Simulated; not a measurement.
```sh
dft run in.yaml --threads 2 --pin off --events-out ev --progress --plain --max-ram 4352MiB
```

```yaml
crystal:
  periodic: [false, false, false]
  atoms:
    - {symbol: Al, position_ang: [-0.689113, 0.578970, -0.471200]}
    - {symbol: C, position_ang: [0.083571, -0.426398, 1.005766]}
    - {symbol: C, position_ang: [0.820333, -1.254700, 1.649575]}
    - {symbol: B, position_ang: [1.176433, -0.936584, -0.008154]}
    - {symbol: H, position_ang: [-0.120953, 2.054694, -0.658154]}
    - {symbol: H, position_ang: [2.144908, -1.605917, -0.164181]}
    - {symbol: H, position_ang: [0.887370, -0.415344, -1.112880]}
basis:
  gaussian: {orbitals: def2-TZVPP}
magnetization: {spin_polarized: true, initial_magnetization: 1}
hamiltonian: {xc: pbe, dispersion: d4}
```

Work out the structure from the coordinates.

Formula C2H3AlB. This geometry has C1 symmetry. It is an open-shell species.

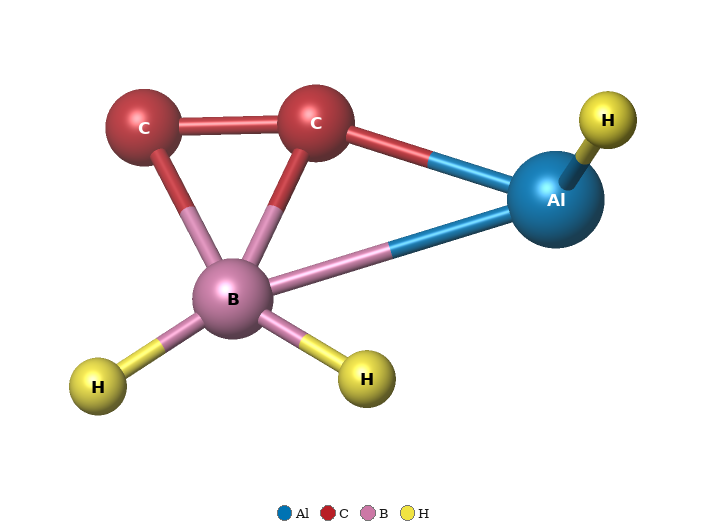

Run time: the PBE-D4/def2-TZVPP run behind this (7 atoms in its input) took 3.2 s of wall time on 2 threads of Arm Neoverse V1. The host was shared, so the time is rough. The program was a development build.
